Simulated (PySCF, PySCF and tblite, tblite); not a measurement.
# C₅H₇F₃S: telling isomers apart by computed NMR

Aim: see whether computed shieldings tell isomers of C₅H₇F₃S apart.

Programs: PySCF 2.14.0 with density-fitted response routines of our own, and tblite 0.8.0. All values are computed, except where a source is named. Atoms count from 0 throughout.

## Step 1: The starting structure

16 atoms, charge 0, multiplicity 1; geometry from: MMFF94s geometry. This is the first candidate.

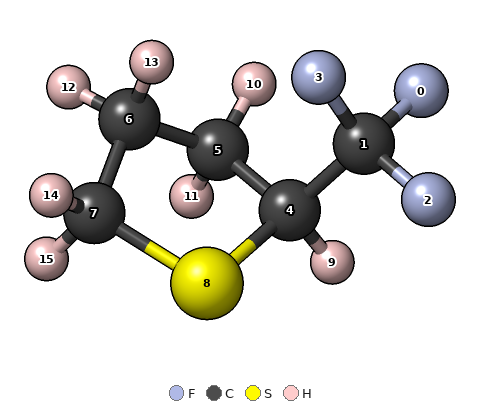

The starting geometry (fluorine light blue, carbon dark grey, sulfur yellow, hydrogen pink), atoms numbered.

## Step 2: GFN2-xTB relaxation, isomer A, conformer 1

The job: settings as JSON, then the geometry in Å.

```
{"job": {"xc": "GFN2-xTB", "basis": "xTB", "kind": "relax"}, "charge": 0, "multiplicity": 1}
F      2.407800     0.992500    -1.138000
C      1.966800     0.301800    -0.065700
F      3.037400    -0.421900     0.394400
F      1.647400     1.205400     0.888300
C      0.798700    -0.609000    -0.432800
C     -0.406300     0.173100    -0.978600
C     -1.249900     0.596700     0.211600
C     -1.448200    -0.640900     1.071800
S      0.113000    -1.565100     0.972500
H      1.143200    -1.317500    -1.194600
H     -0.098200     1.040300    -1.570900
H     -0.999100    -0.472200    -1.637600
H     -2.217200     1.006500    -0.099400
H     -0.743600     1.377200     0.790300
H     -1.703600    -0.385400     2.104700
H     -2.255700    -1.272500     0.672700
```

Run with:

```sh
$ OMP_NUM_THREADS=1 python ens_run.py task.json out
```

The driver reads the study from task.json and runs its stages one after another.

The program printed:

```text
step      E/eV     max force
  0    -863.61292    1.099
  1    -863.65754    0.440
  2    -863.67449    0.427
  3    -863.68054    0.237
  4    -863.68566    0.174
  5    -863.68850    0.169
  6    -863.69188    0.154
  7    -863.69377    0.091
  8    -863.69488    0.067
  9    -863.69546    0.062
 10    -863.69596    0.061
 11    -863.69642    0.059
 12    -863.69680    0.042
 13    -863.69708    0.040
 14    -863.69708    0.040
 15    -863.69720    0.034
 16    -863.69746    0.026
 17    -863.69752    0.026
 18    -863.69767    0.023
 19    -863.69774    0.022
 20    -863.69782    0.024
 21    -863.69788    0.025
 22    -863.69794    0.019
 23    -863.69799    0.013
 24    -863.69802    0.013
 25    -863.69804    0.015
 26    -863.69808    0.016
 27    -863.69811    0.013
 28    -863.69814    0.012
 29    -863.69816    0.009
 30    -863.69817    0.009
 31    -863.69819    0.009
 32    -863.69820    0.009
 33    -863.69822    0.013
 34    -863.69825    0.017
 35    -863.69828    0.017
 36    -863.69832    0.018
 37    -863.69836    0.016
 38    -863.69839    0.010
 39    -863.69840    0.010
 40    -863.69842    0.009
 41    -863.69843    0.010
 42    -863.69844    0.006
 43    -863.69845    0.007
 44    -863.69845    0.006
 45    -863.69846    0.007
 46    -863.69847    0.007
 47    -863.69847    0.006
 48    -863.69848    0.007
 49    -863.69849    0.007
 50    -863.69850    0.008
 51    -863.69851    0.008
 52    -863.69852    0.009
 53    -863.69853    0.010
 54    -863.69854    0.010
 55    -863.69855    0.006
 56    -863.69856    0.005
 57    -863.69856    0.004
 58    -863.69856    0.004
 59    -863.69857    0.005
 60    -863.69857    0.005
 61    -863.69857    0.006
 62    -863.69858    0.004
 63    -863.69858    0.004
 64    -863.69858    0.005
 65    -863.69859    0.005
 66    -863.69859    0.005
 67    -863.69859    0.006
 68    -863.69860    0.006
 69    -863.69860    0.004
 70    -863.69860    0.004
 71    -863.69861    0.003
```

The energy fell by 0.086 eV, and the atoms moved 0.05 Å (root mean square).

**GFN2-xTB relaxation, isomer A, conformer 2**

The job: settings as JSON, then the geometry in Å.

```
{"job": {"xc": "GFN2-xTB", "basis": "xTB", "kind": "relax"}, "charge": 0, "multiplicity": 1}
F     -2.068500    -1.522700    -0.632600
C     -2.082600    -0.610600     0.362100
F     -2.931900     0.366500     0.025700
F     -2.585700    -1.204700     1.464300
C     -0.693700    -0.035700     0.637300
C     -0.127600     0.666000    -0.605800
C      1.375800     0.809700    -0.378800
C      1.889600    -0.568400     0.007800
S      0.604000    -1.266100     1.082900
H     -0.758700     0.677000     1.465000
H     -0.311500     0.080900    -1.515600
H     -0.594200     1.643600    -0.745100
H      1.566100     1.524900     0.442500
H      1.886100     1.178500    -1.273800
H      1.980900    -1.203500    -0.877200
H      2.844400    -0.526400     0.529800
```

The program printed:

```text
step      E/eV     max force
  0    -863.60425    0.992
  1    -863.64198    0.463
  2    -863.66044    0.224
  3    -863.66457    0.151
  4    -863.66821    0.141
  5    -863.67044    0.135
  6    -863.67299    0.104
  7    -863.67471    0.100
  8    -863.67570    0.056
  9    -863.67619    0.070
 10    -863.67659    0.070
 11    -863.67703    0.075
 12    -863.67750    0.062
 13    -863.67794    0.052
 14    -863.67835    0.045
 15    -863.67874    0.056
 16    -863.67912    0.057
 17    -863.67945    0.058
 18    -863.67972    0.061
 19    -863.67997    0.050
 20    -863.68022    0.044
 21    -863.68051    0.054
 22    -863.68084    0.078
 23    -863.68124    0.089
 24    -863.68175    0.079
 25    -863.68240    0.060
 26    -863.68317    0.070
 27    -863.68402    0.104
 28    -863.68483    0.110
 29    -863.68546    0.078
 30    -863.68592    0.049
 31    -863.68631    0.053
 32    -863.68665    0.066
 33    -863.68698    0.064
 34    -863.68733    0.048
 35    -863.68768    0.052
 36    -863.68800    0.042
 37    -863.68830    0.041
 38    -863.68862    0.046
 39    -863.68895    0.041
 40    -863.68923    0.042
 41    -863.68945    0.036
 42    -863.68945    0.036
 43    -863.68954    0.032
 44    -863.68979    0.024
 45    -863.68984    0.019
 46    -863.68997    0.022
 47    -863.69005    0.032
 48    -863.69016    0.040
 49    -863.69025    0.030
 50    -863.69032    0.021
 51    -863.69037    0.021
 52    -863.69042    0.024
 53    -863.69048    0.027
 54    -863.69055    0.023
 55    -863.69063    0.024
 56    -863.69072    0.026
 57    -863.69080    0.034
 58    -863.69087    0.028
 59    -863.69092    0.019
 60    -863.69096    0.017
 61    -863.69099    0.016
 62    -863.69101    0.016
 63    -863.69104    0.013
 64    -863.69107    0.014
 65    -863.69110    0.014
 66    -863.69112    0.012
 67    -863.69115    0.014
 68    -863.69119    0.017
 69    -863.69123    0.016
 70    -863.69126    0.016
 71    -863.69128    0.014
 72    -863.69130    0.012
 73    -863.69132    0.013
 74    -863.69135    0.014
 75    -863.69137    0.014
 76    -863.69139    0.012
 77    -863.69141    0.014
 78    -863.69143    0.015
 79    -863.69144    0.011
 80    -863.69146    0.010
 81    -863.69148    0.010
 82    -863.69150    0.014
 83    -863.69152    0.011
 84    -863.69153    0.009
 85    -863.69154    0.007
 86    -863.69155    0.009
 87    -863.69156    0.011
 88    -863.69157    0.008
 89    -863.69158    0.009
 90    -863.69159    0.012
 91    -863.69160    0.012
 92    -863.69161    0.011
 93    -863.69162    0.007
 94    -863.69163    0.007
 95    -863.69164    0.010
 96    -863.69165    0.010
 97    -863.69166    0.007
 98    -863.69167    0.005
 99    -863.69167    0.004
100    -863.69167    0.004
101    -863.69167    0.004
```

Gain 0.087 eV; displacement 0.17 Å root mean square.

## Step 3: Shieldings, isomer A, conformer 1: CAM-B3LYP/pcSseg-1

The job: settings as JSON, then the geometry in Å.

```
{"job": {"xc": "CAM-B3LYP", "basis": "pcSseg-1", "kind": "nmr", "pop": true}, "charge": 0, "multiplicity": 1}
F      2.390320     0.961551    -1.142881
C      1.946537     0.277095    -0.068395
F      2.989019    -0.430831     0.379250
F      1.669992     1.194842     0.864496
C      0.763136    -0.606808    -0.440038
C     -0.417268     0.197852    -0.981986
C     -1.264935     0.614676     0.216748
C     -1.448703    -0.635729     1.058277
S      0.165651    -1.500519     1.045556
H      1.142746    -1.337488    -1.158199
H     -0.067421     1.058360    -1.553215
H     -1.003663    -0.443005    -1.642401
H     -2.228852     1.011415    -0.101785
H     -0.748249     1.381303     0.794829
H     -1.708206    -0.423118     2.092134
H     -2.187702    -1.310653     0.626199
```

The program printed:

```text
coarse grid: 14656 points
cycle   1  E = -892.0157608265  dE =  1.584e+00  |g| = 9.624e-01  |ddm| = 3.561e+00
cycle   2  E = -891.9508981188  dE =  6.486e-02  |g| = 1.248e+00  |ddm| = 1.203e+00
cycle   3  E = -892.1820832220  dE = -2.312e-01  |g| = 5.810e-02  |ddm| = 6.236e-01
cycle   4  E = -892.1826674662  dE = -5.842e-04  |g| = 3.075e-02  |ddm| = 7.675e-02
cycle   5  E = -892.1828621117  dE = -1.946e-04  |g| = 6.650e-03  |ddm| = 2.989e-02
cycle   6  E = -892.1828730013  dE = -1.089e-05  |g| = 2.043e-03  |ddm| = 8.520e-03
cycle   7  E = -892.1828739507  dE = -9.494e-07  |g| = 4.937e-04  |ddm| = 2.929e-03
final grid: 140208 points
cycle   8  E = -892.2653329800  dE = -3.770e-05  |g| = 5.304e-03  |ddm| = 1.683e-02
cycle   9  E = -892.2653318443  dE =  1.136e-06  |g| = 6.111e-03  |ddm| = 7.142e-03
cycle  10  E = -892.2653379080  dE = -6.064e-06  |g| = 3.728e-04  |ddm| = 3.685e-03
cycle  11  E = -892.2653379285  dE = -2.055e-08  |g| = 1.920e-04  |ddm| = 4.783e-04
cycle  12  E = -892.2653379359  dE = -7.365e-09  |g| = 4.176e-05  |ddm| = 1.757e-04
cycle  13  E = -892.2653379363  dE = -3.697e-10  |g| = 9.164e-06  |ddm| = 5.088e-05
converged SCF energy = -892.2653379363

GIAO shielding tensors (ppm)
atom      isotropic    diamagn.    paramagn.     s11        s22        s33       span
  0 F      257.794     474.157    -216.363    166.064    258.223    349.095    183.031
  1 C       46.171     242.812    -196.641     40.624     43.563     54.327     13.703
  2 F      253.551     471.725    -218.174    171.986    245.425    343.242    171.256
  3 F      267.975     476.642    -208.667    193.632    266.497    343.796    150.164
  4 C      128.906     252.475    -123.569    101.076    137.866    147.776     46.700
  5 C      150.491     247.016     -96.525    123.395    163.200    164.879     41.484
  6 C      152.908     246.647     -93.738    126.196    162.463    170.066     43.870
  7 C      147.357     249.685    -102.328    110.043    164.275    167.754     57.711
  8 S      469.514    1055.854    -586.339    240.870    415.515    752.159    511.289
  9 H       28.128      30.504      -2.376     24.059     26.374     33.952      9.893
 10 H       29.403      30.522      -1.118     24.078     28.422     35.710     11.632
 11 H       30.046      30.800      -0.753     24.841     27.430     37.868     13.026
 12 H       29.881      29.296       0.585     24.571     26.919     38.152     13.581
 13 H       29.671      30.596      -0.925     25.167     28.506     35.341     10.174
 14 H       28.906      29.269      -0.363     23.734     26.033     36.951     13.218
 15 H       28.901      29.929      -1.028     22.748     26.678     37.277     14.529
```

Wall time 68 s (1 thread of Arm Neoverse N1, shared host); peak memory 1 GiB.

Key values: HOMO -8.13 eV, LUMO 1.78 eV; dipole 3.28 D.

## Step 4: Shieldings, isomer A, conformer 2: CAM-B3LYP/pcSseg-1

The job: settings as JSON, then the geometry in Å.

```
{"job": {"xc": "CAM-B3LYP", "basis": "pcSseg-1", "kind": "nmr", "pop": false}, "charge": 0, "multiplicity": 1}
F     -1.822004    -1.604714    -0.599806
C     -1.974533    -0.666855     0.342294
F     -2.906207     0.187795    -0.127846
F     -2.518676    -1.264414     1.407053
C     -0.684663     0.065227     0.667526
C     -0.119990     0.778226    -0.562236
C      1.394236     0.814522    -0.393294
C      1.796501    -0.600693    -0.020393
S      0.593472    -1.118696     1.254185
H     -0.901318     0.754244     1.488186
H     -0.372527     0.204567    -1.457183
H     -0.549126     1.775296    -0.657710
H      1.662664     1.500707     0.411773
H      1.889171     1.135683    -1.309397
H      1.714483    -1.282157    -0.867234
H      2.790918    -0.669794     0.412670
```

The program printed:

```text
coarse grid: 14656 points
cycle   1  E = -892.0142351935  dE =  1.588e+00  |g| = 9.649e-01  |ddm| = 3.572e+00
cycle   2  E = -891.9483487389  dE =  6.589e-02  |g| = 1.253e+00  |ddm| = 1.195e+00
cycle   3  E = -892.1814397576  dE = -2.331e-01  |g| = 5.678e-02  |ddm| = 6.231e-01
cycle   4  E = -892.1819985409  dE = -5.588e-04  |g| = 3.029e-02  |ddm| = 7.660e-02
cycle   5  E = -892.1821859626  dE = -1.874e-04  |g| = 6.741e-03  |ddm| = 2.980e-02
cycle   6  E = -892.1821971683  dE = -1.121e-05  |g| = 1.990e-03  |ddm| = 8.548e-03
cycle   7  E = -892.1821980926  dE = -9.243e-07  |g| = 4.859e-04  |ddm| = 2.801e-03
final grid: 140208 points
cycle   8  E = -892.2643864197  dE = -3.798e-05  |g| = 5.534e-03  |ddm| = 1.748e-02
cycle   9  E = -892.2643852748  dE =  1.145e-06  |g| = 6.350e-03  |ddm| = 7.304e-03
cycle  10  E = -892.2643918188  dE = -6.544e-06  |g| = 3.803e-04  |ddm| = 3.818e-03
cycle  11  E = -892.2643918407  dE = -2.192e-08  |g| = 1.996e-04  |ddm| = 4.877e-04
cycle  12  E = -892.2643918489  dE = -8.190e-09  |g| = 4.324e-05  |ddm| = 1.891e-04
cycle  13  E = -892.2643918493  dE = -4.247e-10  |g| = 9.685e-06  |ddm| = 6.194e-05
converged SCF energy = -892.2643918493

GIAO shielding tensors (ppm)
atom      isotropic    diamagn.    paramagn.     s11        s22        s33       span
  0 F      272.432     475.539    -203.106    193.751    275.948    347.598    153.847
  1 C       46.212     243.268    -197.056     40.364     44.135     54.136     13.772
  2 F      254.412     474.428    -220.016    163.265    255.819    344.152    180.887
  3 F      252.421     471.436    -219.015    166.011    250.271    340.980    174.969
  4 C      128.410     251.870    -123.460     93.149    141.079    151.001     57.851
  5 C      150.848     247.175     -96.327    121.555    161.915    169.074     47.519
  6 C      149.592     247.440     -97.848    121.822    157.017    169.937     48.115
  7 C      146.581     250.109    -103.528    112.399    160.621    166.722     54.323
  8 S      462.030    1055.986    -593.956    244.477    400.171    741.442    496.965
  9 H       27.902      30.930      -3.028     23.755     26.488     33.463      9.708
 10 H       30.039      31.424      -1.385     24.747     30.231     35.138     10.391
 11 H       29.461      30.335      -0.874     23.851     28.075     36.457     12.606
 12 H       30.050      30.295      -0.245     25.528     27.381     37.242     11.715
 13 H       29.669      29.225       0.444     24.364     26.748     37.895     13.531
 14 H       28.816      30.454      -1.638     23.402     26.773     36.272     12.870
 15 H       29.058      29.133      -0.075     23.667     26.149     37.357     13.690
```

It took 64 s on 1 thread of Arm Neoverse N1, shared host; peak memory 1 GiB.

In short: HOMO -8.13 eV, LUMO 1.65 eV; dipole 3.52 D.

## Step 5: The ensemble, isomer A: properties at CAM-B3LYP/pcSseg-1

The job: settings as JSON, then the geometry in Å.

```
{"job": {"study": "conf", "smiles": "FC(F)(F)[C@@H]1CCCS1", "search": {"seed": 5563, "n_embed": 60, "ff_keep": 14, "window": 2.5, "nmax": 6, "temps": [250, 298.15, 350], "t_ref": 298.15, "order": 0.0005}, "level": {"nmr": {"xc": "CAM-B3LYP", "basis": "pcSseg-1"}}, "kind": "conf"}, "charge": 0, "multiplicity": 1}
F      2.390320     0.961551    -1.142881
C      1.946537     0.277095    -0.068395
F      2.989019    -0.430831     0.379250
F      1.669992     1.194842     0.864496
C      0.763136    -0.606808    -0.440038
C     -0.417268     0.197852    -0.981986
C     -1.264935     0.614676     0.216748
C     -1.448703    -0.635729     1.058277
S      0.165651    -1.500519     1.045556
H      1.142746    -1.337488    -1.158199
H     -0.067421     1.058360    -1.553215
H     -1.003663    -0.443005    -1.642401
H     -2.228852     1.011415    -0.101785
H     -0.748249     1.381303     0.794829
H     -1.708206    -0.423118     2.092134
H     -2.187702    -1.310653     0.626199
```

The program printed:

```text
conformer  sym    E(xTB)   E(DFT)   G(298.15 K)  weight  dipole/D
    1     C1      0.000    0.000    0.000   0.7236    3.277
    2     C1      0.160    0.723    0.570   0.2764    3.517

mean shielding (ppm) by class
class atoms           250 K   298.15 K      350 K
  0 F  0,2,3        259.769    259.768    259.768
  1 C  1             46.181     46.182     46.184
  2 C  4            128.788    128.769    128.753
  3 C  5            150.576     150.59    150.601
  4 C  6            152.118    151.992    151.888
  5 C  7            147.172    147.143    147.118
  6 S  8             467.73    467.446    467.211
  7 H  9             28.074     28.066     28.059
  8 H  10            29.555     29.579     29.599
  9 H  11            29.907     29.885     29.866
 10 H  12            29.921     29.928     29.933
 11 H  13            29.671     29.671      29.67
 12 H  14            28.885     28.881     28.878
 13 H  15            28.938     28.944     28.949
```

The search (ETKDG and KDG, MMFF94s, GFN2-xTB) embedded 60 structures, kept 2 distinct ones after the force field and 2 after xTB; 2 were carried on (window 2.5 kcal/mol at the search's own energies). Energies: CAM-B3LYP/pcSseg-1 with D3(BJ).

The conformers at 298 K:

```tsv
no.	group	mirror pair	ΔE xTB	ΔE DFT	ΔG	weight (%)	μ (D)	A, B, C (GHz)
1	C1	no	0.00	0.00	0.00	72.4	3.28	2.33, 1.14, 0.96
2	C1	no	0.16	0.72	0.57	27.6	3.52	2.45, 1.06, 0.89
```

Energies in kcal/mol. ΔG holds xTB vibrations and rotation, symmetry numbers and mirror pairs.

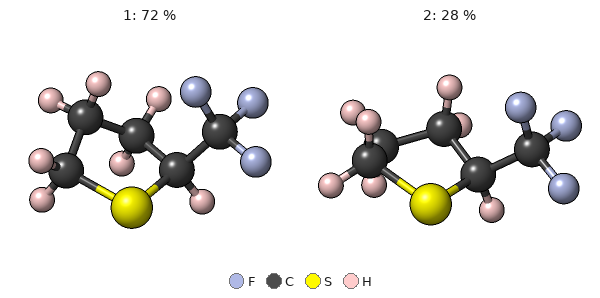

The conformers with their weights.

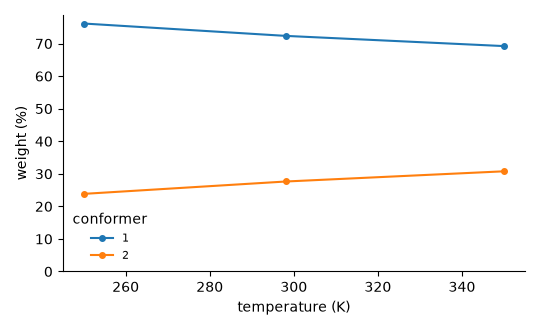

Weights against temperature.

How the weights hang on the way they are made:

```tsv
scheme	1	2	mean μ (D)
DFT free energy	72	28	3.34
DFT energy, symmetry counted	77	23	3.33
DFT energy alone	77	23	3.33
xTB energy, symmetry counted	57	43	3.38
xTB free energy	50	50	3.40
lowest conformer only	100	0	3.28
equal weights	50	50	3.40
```

Shifts against references run at the same level (¹³C TMS 185.1, ¹⁹F CFCl3 183.2, ¹H TMS 31.78 ppm of shielding), by class of atoms, at 298 K:

```tsv
atoms	environment	no. 1	no. 2	average
C1	CF3 carbon	138.9	138.9	138.9
C4	sp3 CH bonded to S	56.2	56.7	56.3
C7	sp3 CH2 bonded to S	37.7	38.5	38.0
C5	sp3 CH2 in a ring	34.6	34.2	34.5
C6	sp3 CH2 in a ring	32.2	35.5	33.1
H9	hydrogen on an sp3 CH bonded to S	3.65	3.88	3.71
H14	hydrogen on an sp3 CH2 bonded to S	2.87	2.96	2.90
H15	hydrogen on an sp3 CH2 bonded to S	2.88	2.72	2.83
H10	hydrogen on an sp3 CH2 in a ring	2.38	1.74	2.20
H13	hydrogen on an sp3 CH2 in a ring	2.11	2.11	2.11
H11	hydrogen on an sp3 CH2 in a ring	1.73	2.32	1.89
H12	hydrogen on an sp3 CH2 in a ring	1.90	1.73	1.85
F0, F2, F3	fluorine of a CF3 group	-76.6	-76.5	-76.5
S8	sulfide sulfur	470 (σ)	462 (σ)	467 (σ)
```

Effective distances for nuclear Overhauser effects, ⟨r⁻⁶⟩^(−1/6) over all pairs of two classes (Å): H10···H11 1.77; H12···H13 1.77; H14···H15 1.78; H9···H11 2.38; H13···H14 2.43; H12···H15 2.44; H11···H12 2.45; H10···H13 2.46.

[end of part 1 of 3]
